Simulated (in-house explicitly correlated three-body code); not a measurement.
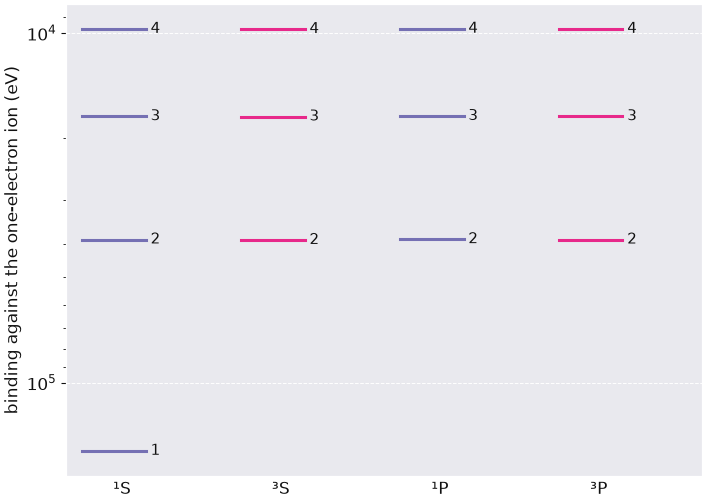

Two electrons around a point charge Z = 108 (Hs¹⁰⁶⁺). Computed variationally in 260 exponentially correlated functions with an in-house code, non-relativistic, converged to about 10⁻⁸ of the energy. The plot shows the bound S and P states that converged, by term and principal number n, on a logarithmic scale of binding.

**Describe the level scheme.**

The ground state is bound by 156.9 keV. The n = 2 states drawn run, from the deepest, 2 ³S (39.12 keV), 2 ³P (39.01 keV), 2 ¹S (39.00 keV), 2 ¹P (38.91 keV). Exchange puts 2 ³S below 2 ¹S by 127.2 eV and 2 ³P below 2 ¹P by 98.1 eV. Quantum defects n − (Z − 1)/√(2 E(binding)): 2 ³S 0.005, 2 ³P 0.002, 2 ¹S 0.001, 2 ¹P −0.001.

Cost: the calculation behind this took 71 s (wall time) on one thread of Arm Neoverse N1. The host was shared with other jobs.
